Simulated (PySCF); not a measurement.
C$_{5}$H$_{5}$BClO (SMILES [BH]c1occ(C)c1Cl) (doublet)

| atom | x (Å) | y (Å) | z (Å) |
| --- | --- | --- | --- |
| B | 3.0267 | 0.0189 | -0.1537 |
| C | 1.6174 | -0.2835 | -0.0477 |
| O | 1.0817 | -1.4997 | 0.3056 |
| C | -0.2666 | -1.3657 | 0.3693 |
| C | -0.6637 | -0.0888 | 0.0827 |
| C | -2.0447 | 0.4613 | 0.0437 |
| C | 0.5245 | 0.6152 | -0.1895 |
| Cl | 0.6545 | 2.2681 | -0.6046 |
| H | 4.0674 | 0.3056 | -0.5318 |
| H | -0.8254 | -2.2439 | 0.6207 |
| H | -2.0687 | 1.4432 | 0.5114 |
| H | -2.7294 | -0.2030 | 0.5635 |
| H | -2.3782 | 0.5728 | -0.9875 |

Geometry: GFN2-xTB.

All numbers below come from UKS B3LYP, pcH-1 on B C Cl H O, non-relativistic, mean-field spin-orbit, GIAO (PySCF).

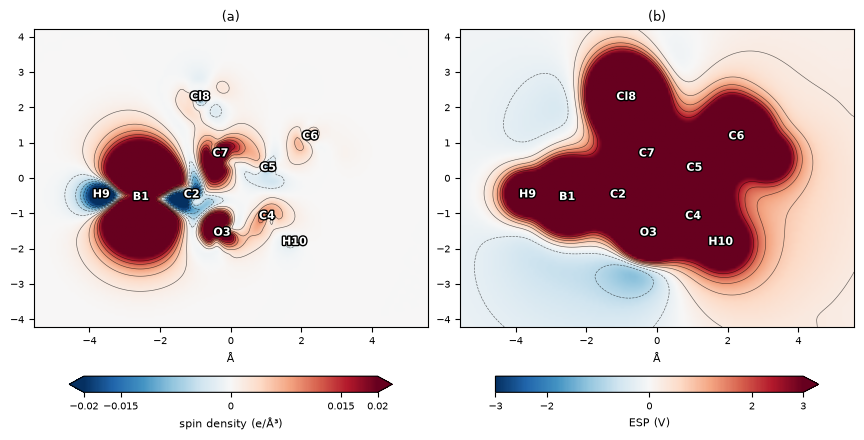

Figure 1. (a) spin density; (b) molecular electrostatic potential on the plane of atoms O3, C4 and H10.

Interpret the plot.

The plane passes through B, C, O, Cl and H nuclei.
The unpaired spin (1 electron) lies mostly on B1 (about 0.7), in electrons by Hirshfeld's partition.
In this plane, outside the dense part of the molecule, the potential is most negative (−1.3 V) near O3.

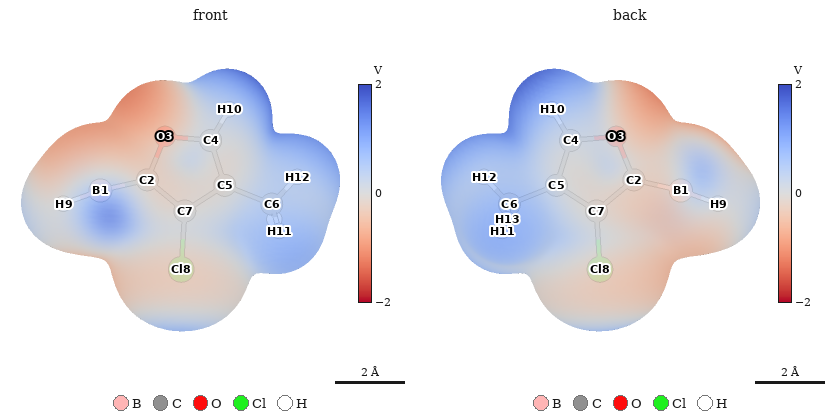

Figure 2. The molecular electrostatic potential painted on the density surface at 0.002 e/bohr³, seen from the front and from behind; red is negative and blue positive.

Where is the surface potential most negative and most positive?

The most negative region (about −1.1 V, or −25 kcal/mol for a unit charge) lies over O3, the most positive (about +1.6 V, or +37 kcal/mol for a unit charge) over H10. Cl8 shows a σ-hole: about +0.7 V, or +16 kcal/mol for a unit charge at the tip opposite its bond, against about −0.2 V on its flanks. O3 is a likely acceptor of a hydrogen bond.

The PySCF run behind this (13 atoms in its input) took 1.8 min (wall time) on one thread of Arm Neoverse V2, with a peak memory of 0.94 GiB. The host was shared with other jobs.
